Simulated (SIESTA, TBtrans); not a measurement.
# 21 atomic layers of ZnS(001), S-terminated, between Pd(100) leads (relaxed at zero bias, lead layers held): electron transport

Which level of theory is enough for the transmission of 21 atomic layers of ZnS(001), S-terminated, between Pd(100) leads (relaxed at zero bias, lead layers held)? The current runs along the third cell vector; the first and last atoms are layers of the leads.

Calculated with SIESTA 5.4.2 and TBtrans 5.4.2; PBE, numerical atomic orbitals (DZP), PseudoDojo norm-conserving files converted to PSML; other levels are named step by step, in the first sound run; inputs show where later runs differ.

In doubt: a PseudoDojo file used here is known to give poor structures and forces, which bears on pressures, cells, forces and phonons.

## 1. Starting point

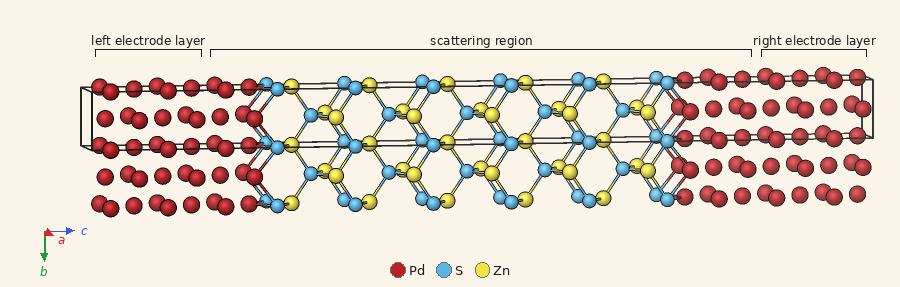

The starting structure, seen from the side, with the c axis across the page (palladium red, sulfur blue, zinc yellow). 1×2×1 cells are drawn. Some periodic images of atoms are drawn too.

The cell holds 47 atoms: 26 Pd, 11 S and 10 Zn. Cell: a = 3.940 Å, b = 3.940 Å, c = 53.484 Å, α = 90.0°, β = 90.0°, γ = 90.0°. Regions: left electrode layer, 8 atoms (8 Pd); scattering region, 31 atoms (10 Pd, 11 S and 10 Zn); right electrode layer, 8 atoms (8 Pd). The structure's axis is c.

## 2. Relaxation with the leads held

The cell was put together by a script, and a conductance hangs on how the channel binds, so the channel relaxes first, in a cell of fixed length. The input lists the atoms that are held; the electrode layers are among them, since they must match the electrode run.

RELAX.fdf reads:

```
SystemLabel RELAX
NumberOfAtoms 47
NumberOfSpecies 3
%block ChemicalSpeciesLabel
  1 46 Pd
  2 16 S
  3 30 Zn
%endblock ChemicalSpeciesLabel
LatticeConstant 1.0 Ang
%block LatticeVectors
  3.940000 0.000000 0.000000
  0.000000 3.940000 0.000000
  0.000000 0.000000 53.483922
%endblock LatticeVectors
AtomicCoordinatesFormat Ang
%block AtomicCoordinatesAndAtomicSpecies
  0.000000 0.000000 0.985000 1
  1.970000 1.970000 0.985000 1
  1.970000 0.000000 2.955000 1
  0.000000 1.970000 2.955000 1
  0.000000 0.000000 4.925000 1
  1.970000 1.970000 4.925000 1
  1.970000 0.000000 6.895000 1
  0.000000 1.970000 6.895000 1
  0.000000 0.000000 8.865000 1
  1.970000 1.970000 8.865000 1
  1.970000 0.000000 10.835000 1
  0.000000 1.970000 10.835000 1
  0.000000 0.000000 12.406464 2
  1.970000 0.000000 13.741514 3
  1.970000 1.970000 15.076564 2
  0.000000 1.970000 16.411613 3
  0.000000 0.000000 17.746663 2
  1.970000 0.000000 19.081713 3
  1.970000 1.970000 20.416762 2
  0.000000 1.970000 21.751812 3
  0.000000 0.000000 23.086862 2
  1.970000 0.000000 24.421911 3
  1.970000 1.970000 25.756961 2
  0.000000 1.970000 27.092011 3
  0.000000 0.000000 28.427060 2
  1.970000 0.000000 29.762110 3
  1.970000 1.970000 31.097160 2
  0.000000 1.970000 32.432209 3
  0.000000 0.000000 33.767259 2
  1.970000 0.000000 35.102309 3
  1.970000 1.970000 36.437358 2
  0.000000 1.970000 37.772408 3
  0.000000 0.000000 39.107458 2
  1.970000 0.000000 40.678922 1
  0.000000 1.970000 40.678922 1
  0.000000 0.000000 42.648922 1
  1.970000 1.970000 42.648922 1
  1.970000 0.000000 44.618922 1
  0.000000 1.970000 44.618922 1
  0.000000 0.000000 46.588922 1
  1.970000 1.970000 46.588922 1
  1.970000 0.000000 48.558922 1
  0.000000 1.970000 48.558922 1
  0.000000 0.000000 50.528922 1
  1.970000 1.970000 50.528922 1
  1.970000 0.000000 52.498922 1
  0.000000 1.970000 52.498922 1
%endblock AtomicCoordinatesAndAtomicSpecies
XC.Functional GGA
XC.Authors PBE
PAO.BasisSize DZP
PAO.EnergyShift 0.01 Ry
PAO.SplitNorm 0.15
Mesh.Cutoff 200 Ry
ElectronicTemperature 1200 K
Spin non-polarized
MaxSCFIterations 100
SCF.MustConverge false
SCF.DM.Tolerance 0.001
SCF.H.Tolerance 0.01 eV
SCF.Mixer.Method Pulay
SCF.Mixer.Weight 0.1
SCF.Mixer.History 8
WriteMullikenPop 1
%block kgrid.MonkhorstPack
  3 0 0 0.0
  0 3 0 0.0
  0 0 1 0.0
%endblock kgrid.MonkhorstPack
MD.TypeOfRun Broyden
MD.Steps 14
MD.MaxForceTol 0.1 eV/Ang
MD.MaxDispl 0.15 Ang
Geometry.Must.Converge false
WriteForces true
WriteMDXmol true
%block Geometry.Constraints
  atom [1 -- 8]
  atom [40 -- 47]
%endblock Geometry.Constraints
```

The run is started by

```bash
$ OMP_NUM_THREADS=1 mpirun -n 4 siesta RELAX.fdf > relax.out
```

Output:

```text
[set-up: chosen lines alone; mixer, timer, moment and ruler lines and repeats of a warning are left out throughout]
                           *  WELCOME TO SIESTA  *
reinit: Reading from file RELAX.fdf
reinit: System Label: RELAX
Semicore shell(s) with  8 electrons included in the valence for Pd
Semicore shell(s) with  8 electrons included in the valence for Zn
%block PAO.Basis                 # Define Basis set
# WARNING: This information might be incomplete!
Pd                    5                    # Species label, number of l-shells
 n=4   0   1                         # n, l, Nzeta
   2.568
   1.000
 n=5   0   2                         # n, l, Nzeta
   7.504      5.540
   1.000      1.000
 n=4   1   1                         # n, l, Nzeta
   2.914
   1.000
 n=5   1   1                         # n, l, Nzeta
   7.504
   1.000
 n=4   2   2                         # n, l, Nzeta
   4.908      3.224
   1.000      1.000
S                     2                    # Species label, number of l-shells
 n=3   0   2                         # n, l, Nzeta
   4.449      3.085
   1.000      1.000
 n=3   1   2 P   1                   # n, l, Nzeta, Polarization, NzetaPol
   5.501      3.851
   1.000      1.000
Zn                    5                    # Species label, number of l-shells
 n=3   0   1                         # n, l, Nzeta
   2.063
   1.000
 n=4   0   2                         # n, l, Nzeta
   5.524      3.917
   1.000      1.000
 n=3   1   1                         # n, l, Nzeta
   2.281
   1.000
 n=4   1   1                         # n, l, Nzeta
   5.524
   1.000
 n=3   2   2                         # n, l, Nzeta
   3.525      2.132
   1.000      1.000
%endblock PAO.Basis
siesta: System type = bulk
initatomlists: Number of atoms, orbitals, and projectors:     47   827   846
redata: Spin configuration                          = none
redata: Mesh Cutoff                                 =   200.0000 Ry
redata: Max. number of SCF Iter                     =      100
Total number of electrons:   734.000000
siesta: k-grid: Number of k-points = 5
  [ 1 -- 8 ]
  [ 40 -- 47 ]
                        Begin Broyden opt. move =      0
Attempting to read DM from file... Failed...
InitMesh: MESH = 36 x 36 x 480 = 622080
InitMesh: Mesh cutoff (required, used) =   200.000   222.607 Ry
[...]
iscf     Eharris(eV)        E_KS(eV)     FreeEng(eV)     dDmax    Ef(eV) dHmax(eV)
   scf:    1   -28149.514845  -113443.838681  -113446.570776  1.138433 -0.890619**********
   scf:    2 14157968.053700  4337569.071125  4337568.932802129.393672 22.802204**********
   scf:    3 -1495913.775844   254998.591323   254996.622228122.705621  2.344754**********
   scf:    4    96426.860033   129674.046095   129672.286573  5.362133  0.831054**********
   scf:    5   131752.762560   130712.930478   130711.168814  0.007936  0.834875**********
   scf:    6  -136934.496586  -148211.928556  -148212.988277  7.146117 -2.017828781.856276
   scf:    7    98200.956222   -72293.400973   -72294.890027  2.798979 -2.724951**********
   scf:    8   -86065.709076   -79467.044969   -79468.314920  1.000232 -2.989627**********
   scf:    9  -108347.686350   -94588.465820   -94589.214884  0.583757 -3.405572**********
   scf:   10  -150212.601727  -125318.440623  -125319.314842  0.567301 -3.668067**********
   scf:   11  -160363.059713  -153792.093036  -153793.379891  0.871848 -3.773644408.196695
   scf:   12  -155518.180049  -154775.910049  -154777.320492  0.164887 -3.760324302.621395
[... 112 or more further cycles, with the geometry moves between them ...]
   scf:   15  -156006.894573  -156006.895702  -156008.542984  0.000653 -3.670898  0.239520
   scf:   16  -156006.894378  -156006.895694  -156008.543250  0.000404 -3.669825  0.248614
   scf:   17  -156006.894911  -156006.895683  -156008.543124  0.000722 -3.668344  0.235330
   scf:   18  -156006.890532  -156006.895206  -156008.542936  0.000827 -3.668515  0.210959
   scf:   19  -156006.896755  -156006.896678  -156008.544159  0.000953 -3.667338  0.100832
   scf:   20  -156006.897176  -156006.896981  -156008.544328  0.000296 -3.667175  0.046117
   scf:   21  -156006.897066  -156006.897045  -156008.544316  0.000443 -3.666503  0.066868
   scf:   22  -156006.896284  -156006.896849  -156008.544065  0.000498 -3.665846  0.077085
   scf:   23  -156006.897179  -156006.897180  -156008.544399  0.000302 -3.666029  0.016021
   scf:   24  -156006.896941  -156006.897100  -156008.544350  0.000141 -3.666275  0.061072
   scf:   25  -156006.897168  -156006.897187  -156008.544375  0.000166 -3.666003  0.047851
   scf:   26  -156006.897212  -156006.897220  -156008.544408  0.000075 -3.666031  0.006850
SCF Convergence by DM+H criterion
max |DM_out - DM_in|         :     0.0000753308
max |H_out - H_in|      (eV) :     0.0068503329
SCF cycle converged after 26 iterations
[...]
siesta: E_KS(eV) =          -156006.8972
[...]
Max    0.095524    constrained
[...]
outcoor: Relaxed atomic coordinates (Ang):
[...]
siesta: Final energy (eV):
siesta:  Band Struct. =  -24210.953793
siesta:       Kinetic =   58503.605581
siesta:       Hartree =  380122.521245
siesta:         Edftu =       0.000000
siesta:       Eso     =       0.000000
siesta:    Ext. field =       0.000000
siesta:         Exch. =  -20781.054466
siesta:         Corr. =   -1252.609845
siesta:     Bulk bias =       0.000000
siesta:   Exch.-corr. =  -22033.664311
siesta:  Ion-electron = -822776.598035
siesta:       Ion-ion =  250177.238300
siesta:       Ekinion =       0.000000
siesta: D3 dispersion =       0.000000
siesta:         Total = -156006.897220
siesta:         Fermi =      -3.666031
[...]
WARNING: BASIS_ENTHALPY and BASIS_HARRIS_ENTHALPY files are deprecated. They will be removed in future releases.
[...]
Job completed
Job completed
```

It took 9.1 min on 4 MPI ranks of Arm Neoverse V2, shared host; peak memory 1.2 GiB.

The steps of the relaxation:

| step | energy less that of the first step (eV) |
| --- | --- |
| 1 | 0.0000 |
| 2 | -0.0426 |
| 3 | -0.1359 |
| 4 | -0.1448 |

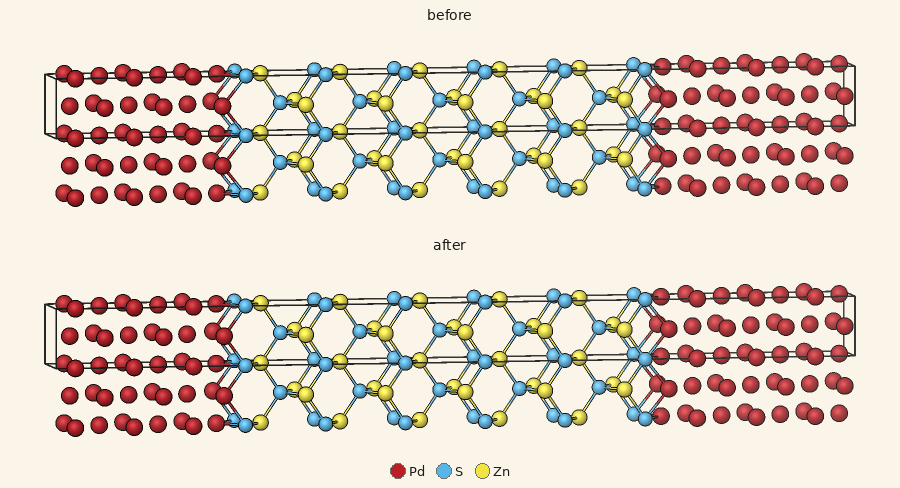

Before and after, at one scale.

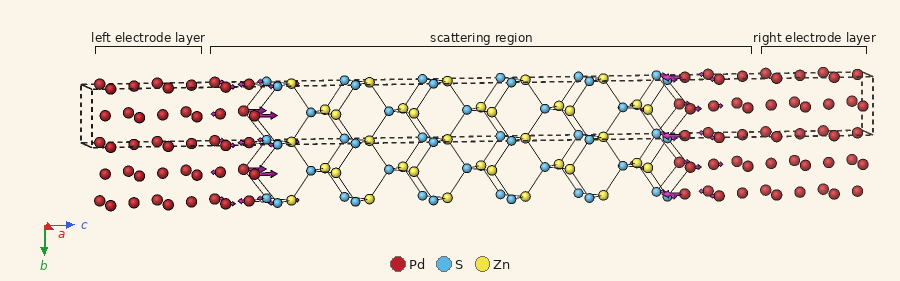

Displacements in the relaxation, exaggerated; the longest in the cell stands for 0.11 Å. 1×2×1 cells are drawn. Some periodic images of atoms are drawn too.

The atoms that moved most (Å):

| atom | dx | dy | dz | length |
| --- | --- | --- | --- | --- |
| Pd12 | 0.000 | 0.000 | 0.107 | 0.107 |
| Pd34 | 0.000 | 0.000 | -0.107 | 0.107 |
| Pd35 | 0.000 | 0.000 | 0.041 | 0.041 |
| Pd11 | 0.000 | 0.000 | -0.040 | 0.040 |
| S33 | 0.000 | 0.000 | 0.034 | 0.034 |
| S13 | 0.000 | 0.000 | -0.032 | 0.032 |
| Pd9 | 0.000 | 0.000 | 0.031 | 0.031 |
| Pd37 | 0.000 | 0.000 | 0.030 | 0.030 |

Numbers from this step:

| Item | Value |
| --- | --- |
| free energy | -156008.5444 eV |
| Fermi energy | -3.666 eV |
| orbitals | 827 |
| largest force component on a free atom | 0.09552 eV/Å |
| geometry steps | 5 |

The path lists 4 of the run's 5 geometries; the energy of the last one is missing from the table. From the first geometry to the last the energy changes by -0.159 eV.

## 3. One principal layer of the lead

This step: PBE, numerical atomic orbitals (DZP), PseudoDojo norm-conserving files converted to PSML; periodic bulk run (SIESTA 5.4.2).

System of this step: principal layer of the lead. The cell holds 8 atoms: 8 Pd. Cell: a = 3.940 Å, b = 3.940 Å, c = 7.880 Å, α = 90.0°, β = 90.0°, γ = 90.0°. The structure's axis is c.

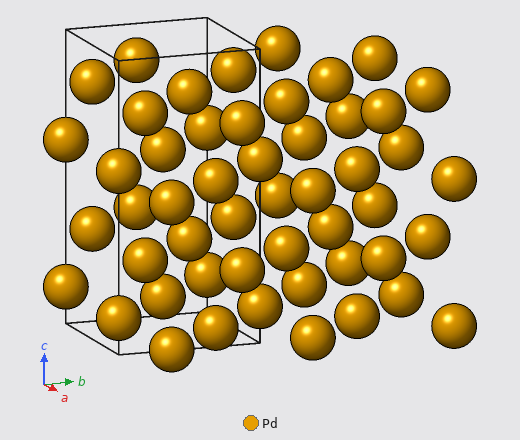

The cell of this step (palladium orange). 2×2×1 cells are drawn. Some periodic images of atoms are drawn too.

First the electrode alone: a periodic run of one principal layer, saved for the self-energies. Its Fermi level is the reference for all that follows.

ELEC.fdf reads:

```
SystemLabel ELEC
NumberOfAtoms 8
NumberOfSpecies 3
%block ChemicalSpeciesLabel
  1 46 Pd
  2 16 S
  3 30 Zn
%endblock ChemicalSpeciesLabel
LatticeConstant 1.0 Ang
%block LatticeVectors
  3.940000 0.000000 0.000000
  0.000000 3.940000 0.000000
  0.000000 0.000000 7.880000
%endblock LatticeVectors
AtomicCoordinatesFormat Ang
%block AtomicCoordinatesAndAtomicSpecies
  0.000000 0.000000 0.985000 1
  1.970000 1.970000 0.985000 1
  1.970000 0.000000 2.955000 1
  0.000000 1.970000 2.955000 1
  0.000000 0.000000 4.925000 1
  1.970000 1.970000 4.925000 1
  1.970000 0.000000 6.895000 1
  0.000000 1.970000 6.895000 1
%endblock AtomicCoordinatesAndAtomicSpecies
XC.Functional GGA
XC.Authors PBE
PAO.BasisSize DZP
PAO.EnergyShift 0.01 Ry
PAO.SplitNorm 0.15
Mesh.Cutoff 300 Ry
ElectronicTemperature 300 K
Spin non-polarized
MaxSCFIterations 200
SCF.MustConverge true
SCF.DM.Tolerance 0.0001
SCF.H.Tolerance 0.001 eV
SCF.Mixer.Method Pulay
SCF.Mixer.Weight 0.05
SCF.Mixer.History 10
WriteMullikenPop 1
%block kgrid.MonkhorstPack
  6 0 0 0.0
  0 6 0 0.0
  0 0 12 0.0
%endblock kgrid.MonkhorstPack
Diag.ParallelOverK true
TS.HS.Save true
TS.DE.Save true
```

The run is started by

```bash
$ OMP_NUM_THREADS=1 mpirun -n 4 siesta ELEC.fdf > periodic.lead.out
```

Output:

```text
[set-up: chosen lines alone; mixer, timer, moment and ruler lines and repeats of a warning are left out throughout]
                           *  WELCOME TO SIESTA  *
reinit: Reading from file ELEC.fdf
reinit: System Label: ELEC
Semicore shell(s) with  8 electrons included in the valence for Pd
Semicore shell(s) with  8 electrons included in the valence for Zn
%block PAO.Basis                 # Define Basis set
# WARNING: This information might be incomplete!
Pd                    5                    # Species label, number of l-shells
 n=4   0   1                         # n, l, Nzeta
   2.568
   1.000
 n=5   0   2                         # n, l, Nzeta
   7.504      5.540
   1.000      1.000
 n=4   1   1                         # n, l, Nzeta
   2.914
   1.000
 n=5   1   1                         # n, l, Nzeta
   7.504
   1.000
 n=4   2   2                         # n, l, Nzeta
   4.908      3.224
   1.000      1.000
S                     2                    # Species label, number of l-shells
 n=3   0   2                         # n, l, Nzeta
   4.449      3.085
   1.000      1.000
 n=3   1   2 P   1                   # n, l, Nzeta, Polarization, NzetaPol
   5.501      3.851
   1.000      1.000
Zn                    5                    # Species label, number of l-shells
 n=3   0   1                         # n, l, Nzeta
   2.063
   1.000
 n=4   0   2                         # n, l, Nzeta
   5.524      3.917
   1.000      1.000
 n=3   1   1                         # n, l, Nzeta
   2.281
   1.000
 n=4   1   1                         # n, l, Nzeta
   5.524
   1.000
 n=3   2   2                         # n, l, Nzeta
   3.525      2.132
   1.000      1.000
%endblock PAO.Basis
siesta: System type = bulk
initatomlists: Number of atoms, orbitals, and projectors:      8   152   144
redata: Spin configuration                          = none
redata: Mesh Cutoff                                 =   300.0000 Ry
redata: Max. number of SCF Iter                     =      200
Total number of electrons:   144.000000
siesta: k-grid: Number of k-points = 240
Attempting to read DM from file... Failed...
InitMesh: MESH = 48 x 48 x 90 = 207360
InitMesh: Mesh cutoff (required, used) =   300.000   360.524 Ry
[...]
iscf     Eharris(eV)        E_KS(eV)     FreeEng(eV)     dDmax    Ef(eV) dHmax(eV)
   scf:    1   -29449.900845   -29485.222995   -29485.285939  0.466732 -4.843075  2.672730
   scf:    2   -29485.963507   -29485.601126   -29485.664172  0.018987 -4.930844  2.334484
   scf:    3   -29487.251231   -29486.800600   -29486.865350  0.127716 -5.539849  0.021585
   scf:    4   -29486.800682   -29486.800643   -29486.865622  0.000883 -5.546172  0.015692
   scf:    5   -29486.800365   -29486.800557   -29486.866053  0.003224 -5.557837  0.002784
   scf:    6   -29486.800521   -29486.800540   -29486.866061  0.000505 -5.558334  0.000918
   scf:    7   -29486.800494   -29486.800517   -29486.866062  0.000290 -5.558858  0.000614
   scf:    8   -29486.800520   -29486.800519   -29486.866062  0.000010 -5.558875  0.000566
SCF Convergence by DM+H criterion
max |DM_out - DM_in|         :     0.0000098122
max |H_out - H_in|      (eV) :     0.0005663597
SCF cycle converged after 8 iterations
[...]
siesta: E_KS(eV) =           -29486.8005
[...]
Max    0.006388    constrained
[...]
siesta: Final energy (eV):
siesta:  Band Struct. =   -4726.728724
siesta:       Kinetic =    9874.351514
siesta:       Hartree =    5747.462813
siesta:         Edftu =       0.000000
siesta:       Eso     =       0.000000
siesta:    Ext. field =       0.000000
siesta:         Exch. =   -4340.815987
siesta:         Corr. =    -261.009015
siesta:     Bulk bias =       0.000000
siesta:   Exch.-corr. =   -4601.825001
siesta:  Ion-electron =  -22291.299445
siesta:       Ion-ion =  -18215.490399
siesta:       Ekinion =       0.000000
siesta: D3 dispersion =       0.000000
siesta:         Total =  -29486.800519
siesta:         Fermi =      -5.558875
[...]
WARNING: BASIS_ENTHALPY and BASIS_HARRIS_ENTHALPY files are deprecated. They will be removed in future releases.
[...]
Mulliken Atomic Populations:
Atom #   charge [q] valence [e]  Species
     1    -0.000000   18.000000  Pd
     2    -0.000000   18.000000  Pd
     3    -0.000000   18.000000  Pd
     4    -0.000000   18.000000  Pd
     5     0.000000   18.000000  Pd
     6     0.000000   18.000000  Pd
     7     0.000000   18.000000  Pd
     8     0.000000   18.000000  Pd
--------------------
 Total     0.000000
[...]
Job completed
Job completed
```

Elapsed: 17 s, on 4 MPI ranks; peak memory 0.88 GiB.

Numbers from this step:

* free energy: -29486.8661 eV
* Fermi energy: -5.559 eV
* orbitals: 152
* largest coupling past the next principal layer: 0 eV

SIESTA lists orbital radii in bohr. The longest on the lead's atoms, 7.50 bohr, is 3.97 Å, so two such orbitals overlap up to 7.94 Å; the nearest atoms of layers two apart are 10.05 Å apart. The projectors of the pseudopotentials let the Hamiltonian reach a little farther than the overlap.

The open system couples each principal layer to its neighbours alone. The stored Hamiltonian has no element past the next layer.

[end of part 1 of 3]

[Logs are printed without paths, hosts, clocks, repeated set-up lines and the standing remarks that a program may print on its own settings, such as how far it seeks lower states.]

[Hosts, paths, dates, database ids (printed as entryN), source tags and the programs' standing remarks are cut or masked in the printed files.]

[The hand estimate by Mott's formula is printed only where it lies within 25 % of the full integral.]
